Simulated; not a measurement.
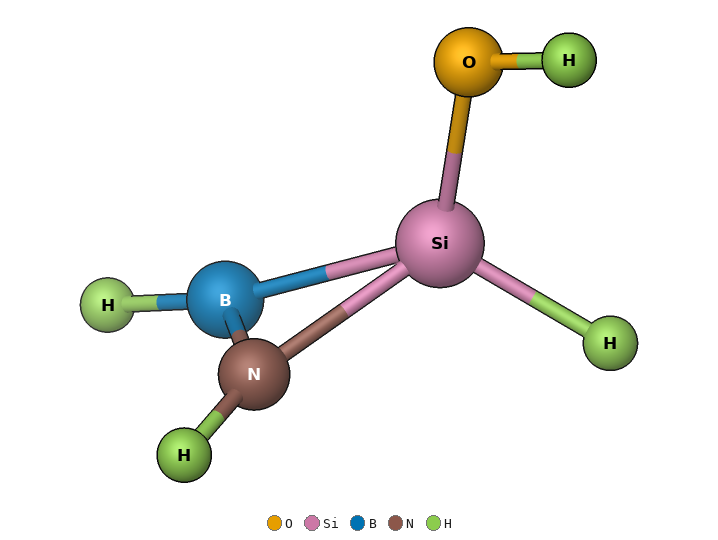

Starting geometry of the run.

Input:

```yaml
crystal:
  periodic: [false, false, false]
  atoms:
    - {symbol: O, position_ang: [-0.643433, 1.097178, -1.432590]}
    - {symbol: Si, position_ang: [0.063540, 0.650348, -0.017183]}
    - {symbol: B, position_ang: [1.159990, -0.897331, 0.184688]}
    - {symbol: N, position_ang: [-0.182507, -0.980089, 0.541957]}
    - {symbol: H, position_ang: [-1.337360, 1.756132, -1.382259]}
    - {symbol: H, position_ang: [-0.249128, 1.690466, 0.995960]}
    - {symbol: H, position_ang: [2.068834, -1.662894, 0.164557]}
    - {symbol: H, position_ang: [-0.787936, -1.710909, 0.889071]}
basis:
  gaussian: {orbitals: "6-31G*"}
hamiltonian: {xc: {name: revPBE}}
md: {timestep: 1 fs, n_steps: 50, ensemble: nve, temperature: 700, initial_velocities: maxwell_boltzmann, seed: 221}
```

It was started with:

```sh
dft run in.yaml --threads 2 --pin off --events-out ev --progress --plain --max-ram 4352MiB
```

Output (its end):

```
mean field -12153.02051821 eV, -446.6152664309 hartree, gradient 1.4e-5 eV, S^2 0.000000; 1 other end points of the search recorded, 0 dependent functions left out
the calculation of the forces begins
reference -12153.02055828 eV, -446.6152679035 hartree; 19, 19 occupied and 53, 53 virtual orbitals, 838 factors
md step    50: t =    50.00 fs  T =   418.9 K  F+E_penalty+E_count = -12153.02051821 eV  E_kin = 0.324848 eV  conserved = -12152.69567011 eV  (29 SCF iters)
Total energy: -12153.02055828 eV, -446.6152679035 hartree
Atom 0 at    -0.626123     1.187017    -1.435932 Å, force    -2.109866    -0.884389    -0.448191 eV/Å
Atom 1 at     0.060527     0.621714    -0.017605 Å, force     0.792291     2.136033     0.200308 eV/Å
Atom 2 at     1.173533    -0.892732     0.158653 Å, force    -0.436515    -0.420095     0.541984 eV/Å
Atom 3 at    -0.203666    -0.972242     0.571846 Å, force     0.772319    -0.240303    -0.415337 eV/Å
Atom 4 at    -1.556093     0.771498    -1.506788 Å, force     1.443020     0.863252    -0.174819 eV/Å
Atom 5 at    -0.012630     1.772542     0.976746 Å, force    -0.169909    -0.345940    -0.085223 eV/Å
Atom 6 at     2.104404    -1.628633     0.216655 Å, force     0.125132    -0.323154    -0.084860 eV/Å
Atom 7 at    -0.883291    -1.629088     0.909373 Å, force    -0.416472    -0.785405     0.466138 eV/Å
Dipole moment:    -0.509426    -0.349705     0.153865 e Å
```

Self-consistency was reached.

The run behind this (8 atoms in its input) took 39 s on 2 threads of AMD EPYC 7B13. The host was shared with other jobs. The program was a development build.
